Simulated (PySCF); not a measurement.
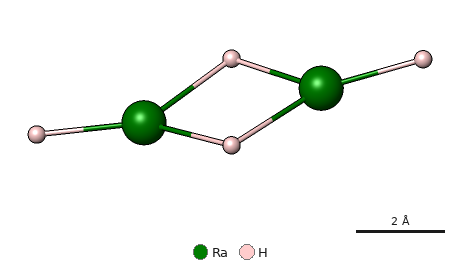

This is the input geometry for a relaxation of Ra2H4. The picture is a ball-and-stick view, seen from a free direction.

The start is a saddle point found before, displaced along its imaginary mode.

The calculation used PySCF, RKS TPSS, Ra CRENBL with ECP78, H def2-SVP; non-relativistic Hamiltonian with scalar-relativistic core potentials; density fitting.

The input:
```
mol = gto.M(atom='''
Ra    -0.00000     0.00156     2.07742
Ra     0.00000     0.00156    -2.07742
H      1.65547    -0.10065     0.00000
H     -1.65547    -0.10065    -0.00000
H     -0.00000    -0.25000     4.52881
H      0.00000    -0.25000    -4.52881''',
    basis={'Ra': 'CRENBL', 'H': 'def2-SVP'},
    ecp={'Ra': 'CRENBL'},
    charge=0, spin=0)
mf = dft.RKS(mol, xc='TPSS')
mf.grids.atom_grid = (50, 194)  # f atoms: at least (60, 302), unpruned
mf = mf.density_fit()  # Ra AutoAux, H def2-universal-JKFIT
mf.conv_tol = 1e-08; mf.max_cycle = 55
mf.kernel(dm0)
# quasi-Newton relaxation in Cartesian coordinates to a largest gradient under 0.00045 Eh/bohr, steps kept in the point group
```

Launched with:
```bash
OMP_NUM_THREADS=2 python run.py
```

**Where does the relaxation end?**

The energy falls by 0.455 eV in 18 geometry steps. Largest force component: 0.07 eV/Å at the start, 0.0085 eV/Å at the end. The largest moves after the best rigid fit, 1.94 Å, are those of H5 and H6. Largest moves by element: H 1.94 Å, Ra 0.58 Å. Among the contacts that change: Ra1–H3 2.658 → 2.566 Å, Ra1–H5 2.464 → 2.381 Å. Bond angles that change, for instance: H3–Ra1–H5 140.7° → 111.9°, Ra1–H3–Ra2 102.8° → 110.0°, H3–Ra1–H4 77.0° → 69.9°.

Step by step:

```
step  E − E(0), eV  largest force component, eV/Å
   0        0.0000                         0.0700
   1       -0.0101                         0.0694
   2       -0.0236                         0.0812
   3       -0.0408                         0.1079
   4       -0.0600                         0.1436
   5       -0.0789                         0.1792
   6       -0.1450                         0.4223
   7       -0.1783                         0.4222
   8       -0.2380                         0.2931
   9       -0.3081                         0.2822
  10       -0.3449                         0.2023
  11       -0.3748                         0.3226
  12       -0.4174                         0.2284
  13       -0.4439                         0.1644
  14       -0.4510                         0.0907
  15       -0.4523                         0.0878
  16       -0.4542                         0.0209
  17       -0.4544                         0.0175
  18       -0.4545                         0.0085
```

The structure at the end:

```xyz
6

Ra    0.0000    0.5783    2.1020
Ra    0.0000    0.5783   -2.1020
H     1.4693    0.6492    0.0000
H    -1.4693    0.6492    0.0000
H     0.0000   -1.5767    3.1155
H     0.0000   -1.5767   -3.1155
```

After the run, drawn alike:

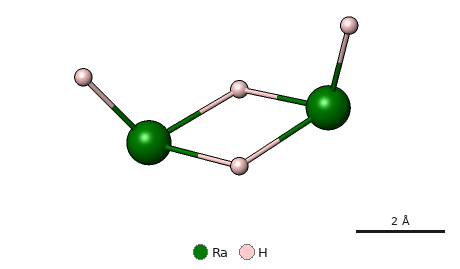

Cost: the PySCF run behind this (6 atoms in its input) took 92 s on 2 threads of Arm Neoverse V1. The host was shared with other jobs, which can slow a run.
